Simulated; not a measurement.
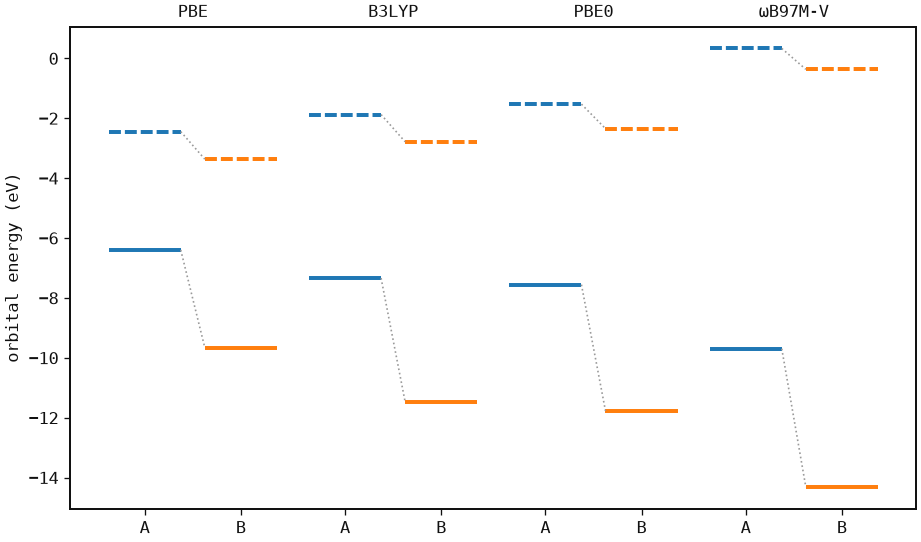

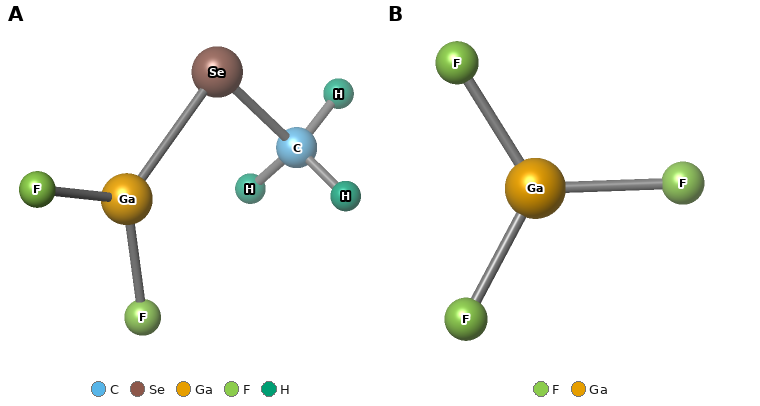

One change: A, CH₃F₂GaSe (SMILES C[Se][Ga]([F])[F]), becomes B, GaF₃ (SMILES [F][Ga]([F])[F]). CH₃Se (bound through Se) on Ga is replaced by F. HOMO (solid) and LUMO (dashed) computed in def2-TZVPP at PBE0-D4/def2-TZVP geometries, both minima by their frequencies, gas phase. Empty levels above zero depend strongly on the basis.

What does the change do to HOMO and LUMO?

Answer. PBE: the HOMO falls by 3.26 eV, the LUMO falls by 0.92 eV, and the separation goes from 3.95 to 6.29 eV. B3LYP: the HOMO falls by 4.13 eV, the LUMO falls by 0.91 eV, and the separation goes from 5.46 to 8.68 eV. PBE0: the HOMO falls by 4.21 eV, the LUMO falls by 0.82 eV, and the separation goes from 6.03 to 9.43 eV. ωB97M-V: the HOMO falls by 4.62 eV, the LUMO falls by 0.70 eV, and the separation goes from 10.03 to 13.95 eV.

Do the functionals agree on the effect?

Answer. They agree on the direction for both levels; the HOMO shift lies between −4.62 and −3.26 eV and the LUMO shift between −0.92 and −0.70 eV, while the separations themselves differ by up to 7.7 eV between functionals.

Known limits of this run: one conformer of each flexible molecule.
